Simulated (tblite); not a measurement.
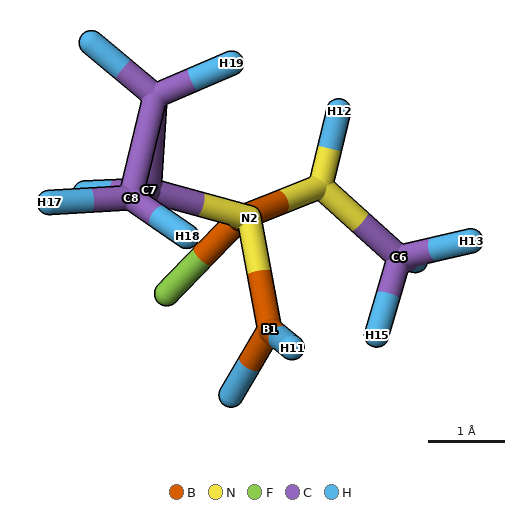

*The input geometry (stick view, seen at a tilt; atoms are numbered from 1 in the order of the input).*

Bond lengths as drawn: B–F 1.46 Å, B–H 1.17 to 1.19 Å, B–N 1.49 to 1.54 Å, C–C 1.49 to 1.51 Å, C–H 1.09 to 1.13 Å, C–N 1.42 to 1.46 Å and H–N 1.02 Å.

# Geometry relaxation, with input and output: C₄H₁₁B₂FN₂ (part 1 of 3)

System: C₄H₁₁B₂FN₂.
Method: GFN2-xTB geometry optimisation, gas phase (tblite 0.8.0).

It belongs to a series of runs on one base structure; here: H on B replaced by NHCH3.

## The input
```
{"job": {"kind": "relax", "xc": "GFN2-xTB", "basis": "xTB"}, "charge": 0, "multiplicity": 1}
B     -0.111600    -1.444500     0.540300
N     -0.212000     0.017500     0.059300
B      0.944200     0.151500    -0.946000
F      0.941000    -0.886400    -1.978200
N      2.252500     0.800800    -0.652000
C      3.174900     0.021300     0.089900
C     -1.449200     0.162200    -0.708100
C     -2.749600    -0.119800    -0.036900
C     -2.282500     1.307900    -0.180700
H      0.216800    -2.293800    -0.200000
H     -0.805100    -1.765600     1.449800
H      2.243800     1.811000    -0.497200
H      3.233500     0.288200     1.174900
H      4.190500     0.124800    -0.389700
H      2.941200    -1.053100     0.044000
H     -1.381900     0.099100    -1.789700
H     -3.649800    -0.348200    -0.687400
H     -2.752200    -0.603400     0.952400
H     -1.937900     1.831700     0.742200
H     -2.811800     1.909500    -0.931800
```

The first line tells a small driver script what to run in tblite; the rest is the geometry in Å.

Machine: 1 CPU thread, shared host.

Launch command:
```bash
OMP_NUM_THREADS=1 python <driver script> task.json out
```

## Output
```
step      E/eV     max force
  0    -740.43688    3.363
  1    -740.97402    2.105
  2    -741.27214    1.058
  3    -741.35210    0.883
  4    -741.47039    0.748
  5    -741.52266    0.746
  6    -741.63882    0.833
  7    -741.69922    0.793
  8    -741.79485    0.905
  9    -741.89144    0.855
 10    -742.00766    0.766
 11    -742.11377    0.734
 12    -742.20232    0.739
 13    -742.26489    0.688
 14    -742.33535    0.703
 15    -742.41834    0.674
 16    -742.49216    0.838
 17    -742.56463    0.786
 18    -742.62509    0.531
 19    -742.70413    0.482
 20    -742.74078    0.542
 21    -742.81488    0.530
 22    -742.85502    0.443
 23    -742.89176    0.480
 24    -742.91333    0.400
 25    -742.93602    0.335
 26    -742.96034    0.342
 27    -742.98368    0.278
 28    -743.00134    0.295
 29    -743.01919    0.269
 30    -743.03279    0.302
 31    -743.04429    0.231
 32    -743.05602    0.226
 33    -743.07036    0.326
 34    -743.09042    0.390
 35    -743.11955    0.473
 36    -743.15775    0.548
 37    -743.19919    0.503
 38    -743.24129    0.501
 39    -743.26880    0.412
 40    -743.30020    0.345
 41    -743.33154    0.303
 42    -743.34982    0.306
 43    -743.37225    0.325
 44    -743.39161    0.368
 45    -743.41282    0.386
 46    -743.43447    0.368
 47    -743.45566    0.403
 48    -743.47976    0.290
 49    -743.49679    0.308
 50    -743.51099    0.272
 51    -743.53084    0.309
 52    -743.54894    0.275
 53    -743.56221    0.285
 54    -743.57173    0.265
 55    -743.57150    0.570
 56    -743.58325    0.180
 57    -743.58632    0.126
 58    -743.58901    0.099
 59    -743.59056    0.084
 60    -743.59298    0.095
 61    -743.59511    0.102
 62    -743.59705    0.097
 63    -743.59868    0.095
 64    -743.60046    0.107
 65    -743.60232    0.111
 66    -743.60400    0.097
 67    -743.60529    0.113
 68    -743.60650    0.121
 69    -743.60790    0.114
 70    -743.61045    0.134
 71    -743.61315    0.119
 72    -743.61607    0.129
 73    -743.61868    0.134
 74    -743.62173    0.158
 75    -743.62466    0.160
 76    -743.62833    0.131
 77    -743.63122    0.108
 78    -743.63386    0.106
 79    -743.63641    0.116
 80    -743.63942    0.118
 81    -743.64109    0.204
 82    -743.64445    0.250
 83    -743.64716    0.128
 84    -743.65037    0.110
 85    -743.65334    0.185
 86    -743.65670    0.205
 87    -743.66193    0.179
 88    -743.66852    0.177
 89    -743.66952    0.349
 90    -743.67709    0.219
 91    -743.67976    0.102
 92    -743.68398    0.132
 93    -743.68603    0.142
 94    -743.68944    0.122
 95    -743.69123    0.132
 96    -743.69331    0.109
 97    -743.69585    0.148
 98    -743.69899    0.144
 99    -743.70157    0.093
100    -743.70165    0.252
101    -743.70476    0.097
102    -743.70621    0.080
103    -743.71065    0.087
104    -743.71211    0.131
105    -743.71402    0.127
106    -743.71611    0.120
107    -743.71877    0.141
108    -743.72197    0.137
109    -743.72457    0.117
110    -743.72591    0.090
111    -743.72723    0.078
112    -743.72833    0.097
113    -743.72980    0.109
114    -743.73121    0.109
115    -743.73240    0.106
116    -743.73329    0.104
117    -743.73431    0.094
118    -743.73565    0.085
119    -743.73719    0.070
120    -743.73858    0.066
121    -743.73973    0.095
122    -743.74043    0.121
123    -743.74165    0.112
124    -743.74270    0.097
125    -743.74398    0.051
126    -743.74452    0.059
127    -743.74534    0.054
128    -743.74589    0.054
129    -743.74632    0.041
130    -743.74673    0.048
131    -743.74724    0.056
132    -743.74775    0.083
133    -743.74844    0.054
134    -743.74917    0.043
135    -743.74989    0.049
136    -743.75021    0.053
137    -743.75075    0.055
138    -743.75120    0.058
139    -743.75173    0.049
140    -743.75226    0.055
141    -743.75275    0.052
142    -743.75317    0.045
143    -743.75357    0.051
144    -743.75398    0.052
145    -743.75439    0.062
146    -743.75479    0.051
147    -743.75523    0.063
148    -743.75585    0.057
149    -743.75643    0.062
150    -743.75684    0.044
151    -743.75737    0.052
152    -743.75795    0.059
153    -743.75846    0.063
154    -743.75891    0.059
155    -743.75933    0.051
156    -743.75984    0.046
157    -743.76052    0.038
158    -743.76077    0.033
159    -743.76100    0.032
160    -743.76111    0.026
161    -743.76119    0.023
162    -743.76126    0.017
163    -743.76132    0.017
164    -743.76137    0.016
165    -743.76142    0.014
166    -743.76148    0.017
167    -743.76154    0.017
168    -743.76158    0.015
169    -743.76162    0.014
170    -743.76165    0.014
171    -743.76169    0.015
172    -743.76175    0.020
173    -743.76181    0.021
174    -743.76187    0.018
175    -743.76191    0.015
176    -743.76194    0.015
177    -743.76198    0.016
178    -743.76204    0.015
179    -743.76212    0.020
180    -743.76220    0.025
181    -743.76230    0.028
182    -743.76244    0.032
183    -743.76261    0.040
184    -743.76282    0.036
185    -743.76304    0.032
186    -743.76326    0.035
187    -743.76354    0.037
188    -743.76387    0.032
189    -743.76419    0.028
190    -743.76443    0.032
191    -743.76463    0.048
192    -743.76482    0.042
193    -743.76508    0.048
194    -743.76547    0.033
195    -743.76564    0.025
196    -743.76579    0.031
197    -743.76591    0.028
198    -743.76603    0.023
199    -743.76620    0.014
200    -743.76626    0.012
201    -743.76632    0.011
202    -743.76634    0.009
```

## Trajectory as extended XYZ (Å, eV, eV/Å), 24 of the 203 frames kept, from step=0 to step=202
```
20
Properties=species:S:1:pos:R:3:forces:R:3 step=0 energy=-740.43688
B    -0.1116   -1.4445    0.5403   -1.4490   1.0210  -0.3400
N    -0.2120    0.0175    0.0593    1.7330  -2.0090  -2.0660
B     0.9442    0.1515   -0.9460    0.7690  -1.7280   0.4650
F     0.9410   -0.8864   -1.9782    0.1800   2.3520   1.5630
N     2.2525    0.8008   -0.6520   -2.7630   0.0660  -1.1350
C     3.1749    0.0213    0.0899    1.8160  -0.5250   0.3140
C    -1.4492    0.1622   -0.7081   -0.3190   1.0170   0.9400
C    -2.7496   -0.1198   -0.0369   -1.3960  -0.0880  -0.3150
C    -2.2825    1.3079   -0.1807   -0.2690   0.3370   0.4080
H     0.2168   -2.2938   -0.2000    0.5530   0.0970   0.3470
H    -0.8051   -1.7656    1.4498    0.4680   0.3200  -0.0850
H     2.2438    1.8110   -0.4972    0.1500  -0.6730   0.2840
H     3.2335    0.2882    1.1749   -0.0070  -0.0310  -0.6540
H     4.1905    0.1248   -0.3897   -0.5480   0.0100   0.6410
H     2.9412   -1.0531    0.0440   -0.1750   0.3930  -0.0860
H    -1.3819    0.0991   -1.7897    0.0790  -0.3340   0.0900
H    -3.6498   -0.3482   -0.6874    1.2560  -0.1160   0.8840
H    -2.7522   -0.6034    0.9524   -0.0610   0.4340  -0.7770
H    -1.9379    1.8317    0.7422   -0.3020  -0.4450  -1.0980
H    -2.8118    1.9095   -0.9318    0.2850  -0.0980   0.6200
20
Properties=species:S:1:pos:R:3:forces:R:3 step=9 energy=-741.89144
B    -0.2381   -1.5407    0.4768    0.4880   0.6620   0.2340
N    -0.2323   -0.2691   -0.1829   -0.2040  -0.3040  -0.6900
B     0.9860   -0.0340   -0.9957    0.3010   0.2670   0.2830
F     1.1440   -0.7134   -2.1259   -0.2040  -0.3380  -0.1210
N     2.1564    0.7313   -0.6285    0.1770  -0.1060   0.3080
C     3.2447   -0.0026    0.0598   -0.6840   0.2750  -0.2030
C    -1.4981    0.2510   -0.6956    0.1570  -0.1560  -0.0490
C    -2.8073   -0.0462   -0.0278    0.4020   0.1990   0.0610
C    -2.3269    1.3897   -0.1492   -0.0030  -0.3680  -0.0730
H     0.5604   -2.3480    0.1021   -0.1720   0.3100   0.5650
H    -0.9110   -1.6378    1.4520    0.0140  -0.3560  -0.6070
H     2.1252    1.6994   -0.3330   -0.2570  -0.3160   0.1310
H     3.2495    0.3166    1.1116    0.1810  -0.2840  -0.1480
H     4.2254    0.1894   -0.3898   -0.2280  -0.0070  -0.0240
H     2.9814   -1.0633   -0.0035    0.3830   0.2060   0.0900
H    -1.4884    0.1115   -1.7904   -0.1870   0.3140   0.4030
H    -3.5605   -0.4576   -0.6803   -0.2890   0.3000   0.0930
H    -2.7865   -0.5077    0.9532   -0.0260   0.1990  -0.2110
H    -1.9961    1.8917    0.7589   -0.1090  -0.2500  -0.2700
H    -2.8329    2.0503   -0.8568    0.2600  -0.2480   0.2270
20
Properties=species:S:1:pos:R:3:forces:R:3 step=18 energy=-742.62509
B    -0.1425   -1.4198    0.4865   -0.0210  -0.0070   0.3170
N    -0.2637   -0.3606   -0.4174   -0.2920  -0.3010  -0.0270
B     1.0187   -0.1708   -1.1012   -0.0840   0.5240   0.0280
F     1.2857   -0.8187   -2.2374   -0.0350  -0.1830   0.1740
N     2.0339    0.6189   -0.5085    0.2390  -0.1760   0.2230
C     3.2582    0.0015    0.0171   -0.1690   0.1550  -0.0520
C    -1.5330    0.2052   -0.7901   -0.1730  -0.0070   0.0310
C    -2.8178   -0.0358   -0.0458    0.0170   0.4640   0.1350
C    -2.2431    1.3589   -0.1214   -0.1720  -0.0790  -0.0990
H     0.8585   -1.9959    0.7266    0.1060   0.3640  -0.2740
H    -1.0659   -1.7617    1.0943   -0.3510  -0.1490   0.0800
H     1.7770    1.4773   -0.0336    0.0330  -0.4090   0.1070
H     3.3514    0.2298    1.0861    0.0700   0.0520  -0.2080
H     4.1441    0.3631   -0.5176   -0.0750  -0.1450   0.0870
H     3.1616   -1.0890   -0.0579    0.2170   0.3470  -0.2140
H    -1.6639    0.2812   -1.8729    0.2260  -0.2920   0.1110
H    -3.7202   -0.2663   -0.5945    0.1150  -0.0640  -0.0120
H    -2.7947   -0.4380    0.9605    0.0770  -0.2120  -0.3680
H    -1.9490    1.8036    0.8251    0.2210  -0.0820  -0.4140
H    -2.7003    2.0278   -0.8430    0.0480   0.2010   0.3760
20
Properties=species:S:1:pos:R:3:forces:R:3 step=26 energy=-742.96034
B    -0.2000   -1.3602    0.5649   -0.0440   0.0290  -0.1510
N    -0.3459   -0.3943   -0.4244   -0.0500   0.2020  -0.0440
B     0.9688   -0.2000   -1.0524    0.0350   0.1910   0.0300
F     1.2805   -0.9197   -2.1398   -0.0190   0.0660   0.1420
N     1.9641    0.5595   -0.4120    0.2300  -0.2090   0.1420
C     3.2792    0.0323   -0.0374    0.0480   0.0120   0.0370
C    -1.5878    0.1723   -0.8648   -0.0130   0.0510  -0.0690
C    -2.8489    0.0017   -0.0749    0.0880   0.0500   0.0860
C    -2.2000    1.3545   -0.1428    0.1160  -0.0020  -0.0720
H     0.8983   -1.6307    0.8567    0.0030  -0.2270   0.1890
H    -1.1349   -1.8953    0.9897   -0.0960  -0.1330   0.2830
H     1.6539    1.2873    0.2179    0.0490  -0.1840  -0.0300
H     3.4365    0.2300    1.0287    0.0600  -0.0800  -0.1720
H     4.1151    0.4693   -0.5951   -0.2310   0.1200  -0.0690
H     3.3042   -1.0536   -0.1877   -0.0380   0.2770  -0.0540
H    -1.6591    0.1924   -1.9495   -0.0840  -0.0140   0.0200
H    -3.7815   -0.1711   -0.5850   -0.0160   0.0340  -0.1380
H    -2.7708   -0.5337    0.8600   -0.0470   0.1150  -0.0680
H    -1.7232    1.7391    0.7523   -0.0070  -0.1600  -0.1470
H    -2.6535    2.1307   -0.7494    0.0160  -0.1380   0.0830
20
Properties=species:S:1:pos:R:3:forces:R:3 step=35 energy=-743.11955
B    -0.2774   -1.3822    0.6205    0.0260   0.1040  -0.0280
N    -0.3804   -0.4464   -0.4087    0.0220   0.2740  -0.1150
B     0.9506   -0.2021   -0.9919    0.1680  -0.2390   0.2010
F     1.3265   -0.8798   -2.0889   -0.1270   0.1120   0.0230
N     1.9288    0.4659   -0.2546    0.2610   0.0090   0.1550
C     3.3330    0.0827   -0.1024   -0.0130   0.1020  -0.0780
C    -1.5983    0.1421   -0.9045   -0.1240  -0.0130  -0.0560
C    -2.8675    0.0375   -0.1207   -0.0100  -0.1060   0.0240
C    -2.1662    1.3520   -0.1882    0.3710  -0.0220  -0.0960
H     0.7840   -1.6490    1.0391    0.0540  -0.0670  -0.0860
H    -1.1999   -1.9113    1.0717   -0.3700  -0.0790   0.1290
H     1.6196    1.1158    0.4507    0.0340  -0.0900   0.0650
H     3.6388    0.1971    0.9519   -0.1400  -0.0250  -0.4510
H     3.9934    0.6979   -0.7365   -0.1830  -0.1990   0.1830
H     3.4349   -0.9753   -0.3787    0.0700   0.3690  -0.0220
H    -1.6971    0.1385   -1.9852    0.1620  -0.0820  -0.0290
H    -3.7847   -0.0706   -0.6720   -0.1200  -0.0820   0.0030
H    -2.8219   -0.4892    0.8134   -0.1590  -0.0870   0.0610
H    -1.5910    1.6261    0.6850   -0.2170   0.2680   0.0030
H    -2.6303    2.1609   -0.7452    0.2930  -0.1500   0.1140
20
Properties=species:S:1:pos:R:3:forces:R:3 step=44 energy=-743.39161
B    -0.4660   -1.4589    0.7858    0.1230  -0.0370  -0.1280
N    -0.3907   -0.5671   -0.2804   -0.0280   0.1050  -0.0550
B     0.9597   -0.2767   -0.7878   -0.0100  -0.0440  -0.0360
F     1.3181   -0.6641   -2.0232   -0.1790  -0.0730  -0.0410
N     1.9562    0.2918   -0.0012    0.1670   0.0840   0.0380
C     3.3903    0.2162   -0.2597   -0.0470   0.0950  -0.0800
C    -1.5461    0.0491   -0.8919   -0.0800   0.0900   0.1190
C    -2.8808    0.0571   -0.2048   -0.1400   0.1330   0.0050
C    -2.0710    1.3133   -0.2532    0.1300   0.1140  -0.1490
H     0.5470   -1.9326    1.1325   -0.0280  -0.0070   0.2060
H    -1.4902   -1.7492    1.2619    0.0330  -0.1250   0.0350
H     1.7250    0.8164    0.8290   -0.0030  -0.2240   0.0030
H     3.9433    0.2114    0.6843   -0.1170   0.0130  -0.1440
H     3.7416    1.0529   -0.8788   -0.0860  -0.0480   0.1490
H     3.6052   -0.7079   -0.7972   -0.0340   0.0700   0.0190
H    -1.5600   -0.0128   -1.9857    0.1300   0.0390   0.3420
H    -3.7799    0.0131   -0.7981    0.0420  -0.0250  -0.2570
H    -3.0239   -0.4230    0.7450    0.1880  -0.0620   0.0950
H    -1.5871    1.6502    0.6527   -0.0020  -0.1240   0.0160
H    -2.3959    2.1315   -0.8742   -0.0590   0.0250  -0.1380
```

Timing: the GFN2-xTB geometry optimisation behind this (20 atoms in its input) needed 2.5 s (wall time) on one thread of Arm Neoverse N1, with a peak memory of 0.18 GiB. The machine was shared with other jobs.
